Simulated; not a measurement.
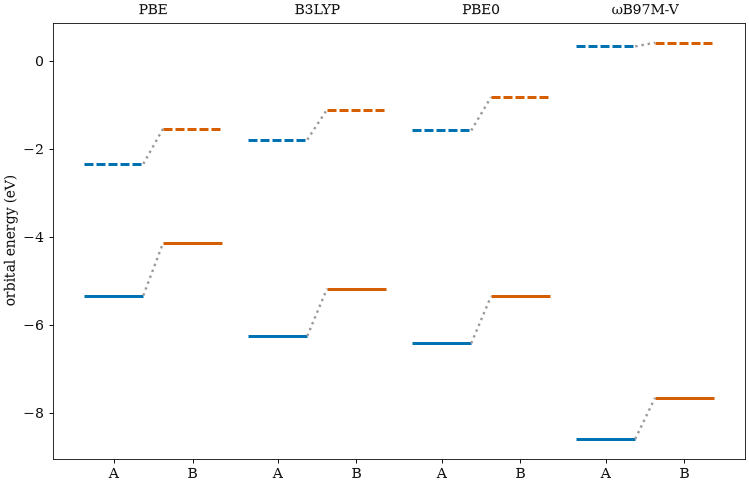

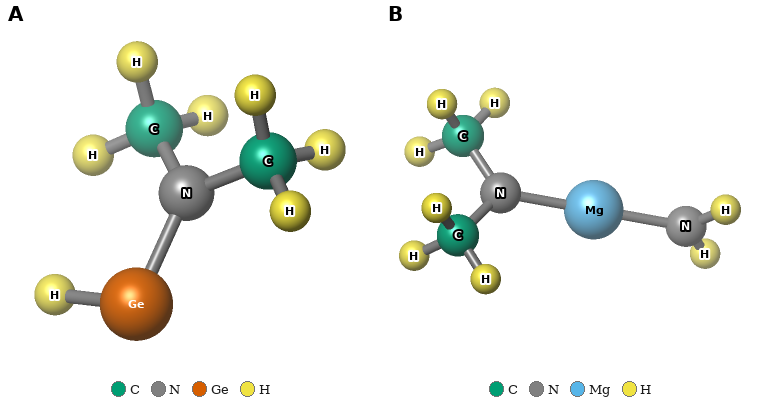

One change: A, C₂H₇GeN (SMILES C[N](C)[GeH]), becomes B, C₂H₈MgN₂ (SMILES C[N](C)[Mg][NH2]). GeH on N is replaced by MgNH₂ (bound through Mg). HOMO (solid) and LUMO (dashed) computed in def2-TZVPP at PBE0-D4/def2-TZVP geometries, both minima by their frequencies, gas phase. Empty levels above zero depend strongly on the basis.

What does the change do to HOMO and LUMO?

Answer. PBE: the HOMO rises by 1.19 eV, the LUMO rises by 0.80 eV, and the separation goes from 2.99 to 2.60 eV. B3LYP: the HOMO rises by 1.07 eV, the LUMO rises by 0.68 eV, and the separation goes from 4.46 to 4.07 eV. PBE0: the HOMO rises by 1.06 eV, the LUMO rises by 0.76 eV, and the separation goes from 4.84 to 4.53 eV. ωB97M-V: the HOMO rises by 0.93 eV, the LUMO rises by 0.09 eV, and the separation goes from 8.93 to 8.08 eV.

Do the functionals agree on the effect?

Answer. They agree on the direction for both levels; the HOMO shift lies between 0.93 and 1.19 eV and the LUMO shift between 0.09 and 0.80 eV, while the separations themselves differ by up to 5.9 eV between functionals.

Caveats: one conformer of each flexible molecule.
